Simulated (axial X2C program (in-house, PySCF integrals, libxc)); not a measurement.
## Relativistic diatomic calculation for AtTa

System: AtTa, single determinant with Ω = 3 (not the lowest found).
Method: PBE0, two-component X2C with atomic mean-field Coulomb and Gaunt terms, At dyall-cv3z, Ta dyall-cv3z (cores contracted) (axial X2C program (in-house, PySCF integrals, libxc)).

**The program's output**
```
two-component X2C + atomic mean field  PBE0
basis functions 333  fitting functions 1724  grid points 5802
iter        total energy     max residual
   1     -38488.226327385     1.34e-05
   2     -38488.226327390     7.93e-06
   3     -38488.226327391     5.85e-06
converged
one-electron -55006.42746025  Coulomb 16097.03950637  exact exchange -182.58526640  xc functional -559.18457072  nuclear repulsion 1199.24930378  atomic mean-field constant -36.31784017
```

**The points of the curve**

```csv
R (Å),E (hartree),"dipole (D; origin at the first atom, positive when the second is positive)",highest filled (eV),lowest empty (eV)
2.382,−38488.193215,1.47,−4.21,−2.53
2.492,−38488.212775,1.76,−4.38,−2.64
2.574,−38488.220945,1.99,−4.50,−2.73
2.656,−38488.225126,2.25,−4.63,−2.82
2.738,−38488.226327,2.51,−4.75,−2.91
2.834,−38488.225036,2.83,−4.88,−3.01
2.930,−38488.221700,3.15,−5.01,−3.11
3.053,−38488.215512,3.55,−5.15,−3.23
3.204,−38488.206336,4.03,−5.30,−3.37
```

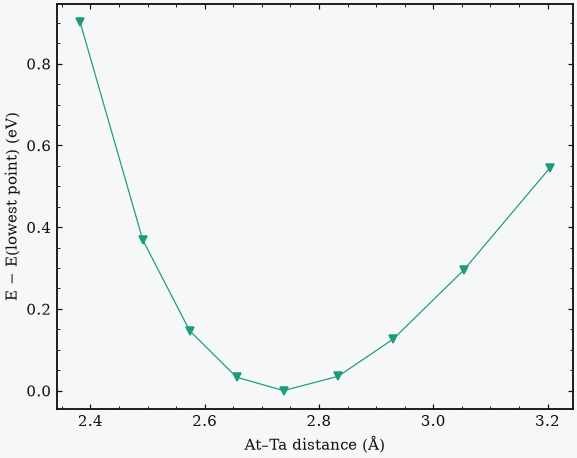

Energy at 9 bond lengths, for one set of occupations held fixed; the line joins the points. A polynomial of degree 6 through 9 points gives rₑ = 2.738 Å, ωₑ = 156.1 cm⁻¹, ωₑxₑ = 0.26 cm⁻¹ and Bₑ = 0.02313 cm⁻¹. The minimum lies 1.89 eV below At + Ta, each computed as one determinant at the same level.

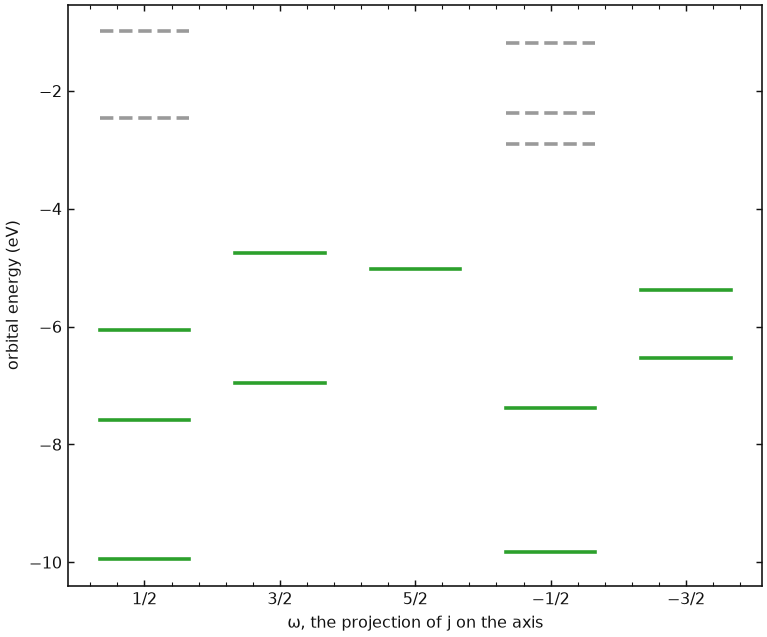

Orbital energies near the frontier at 2.74 Å, filled (solid) and empty (dashed). The highest filled spinor (3/2; 64 % Ta d, 21 % At p) lies at −4.75 eV, the lowest empty one (−1/2; 82 % Ta d, 6 % Ta p) at −2.91 eV.

**Input**
```
{"zs": [85, 73], "q": 0, "bas": ["dyall-cv3z", "dyall-cv3z"], "levels": ["PBE0", "HF", "BHandHLYP", "B3LYP", "TPSSh"], "cc": true, "r0": 2.93, "thr": -1.0, "nmax": 140}
```

The line is the task of a batch: nuclear charges, charge, bases, the levels to run, a first guess of the distance and further settings. This report covers PBE0 with spin-orbit coupling. The log is that of the reference distance 2.738 Å, started from orbitals converged before.

The run was one of a batch that the task file lists, launched with:
```bash
python <driver script> task.json out
```

**Results in brief**

- outcome: converged
- bond length rₑ: 2.738 Å
- ωₑ: 156.1 cm⁻¹
- energy at the minimum: −38488.22633 hartree
- depth below the fragments: 1.89 eV
- hardware: 2 threads of Arm Neoverse V1, 24 GiB of memory available, shared host
- wall time: 23 s (CPU time 46 s)
